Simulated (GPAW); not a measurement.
# Where the electrons go in BaAu₂

BaAu₂ in the hexagonal space group P6/mmm, a = 4.927 Å and c = 4.183 Å. The map shows the electron density less that of free, spherical, neutral atoms set at the same places, in a plane through a Au atom and its nearest neighbour. It comes from a PBE density from GPAW (a 450 eV cutoff and 6 × 6 × 6 k-points). The geometry is the one relaxed with PBE. Red marks more electrons than in the free atoms, blue fewer; grey discs hide the 0.65 Å about each nucleus in or near the plane. Values under −0.09 e/Å³, found near nuclei, share the last colour.

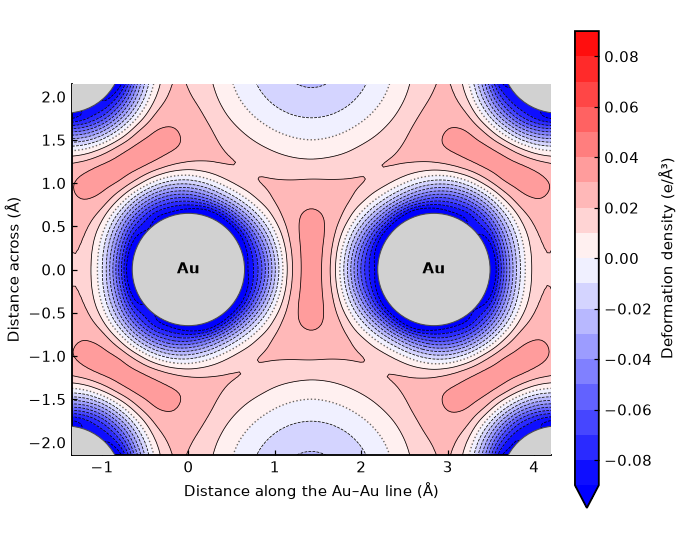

The two atoms are 2.85 Å apart, and the deformation density between them is highest about halfway, at 0.037 e/Å³. There is no strong ridge between the nuclei, as is usual for metals, whose bonding electrons are spread over the whole crystal. Summed over the region nearest to each atom, the charges are Au −0.04 e and Ba +0.07 e (positive: electrons lost). In the whole cell, more than half an ångström from the nuclei, the deformation density runs from −0.145 to 0.037 e/Å³. Whether BaAu₂ takes this structure at room conditions isn't tested here.

Values given without a source come from calculations.

Measured cost: 32 s on 1 thread of Intel Xeon at 2.80GHz (Skylake/Cascade Lake), shared host (GPAW, SCF and density, PBE, BaAu2, 3 atoms, k-mesh 6×6×6, cutoff 450 eV).
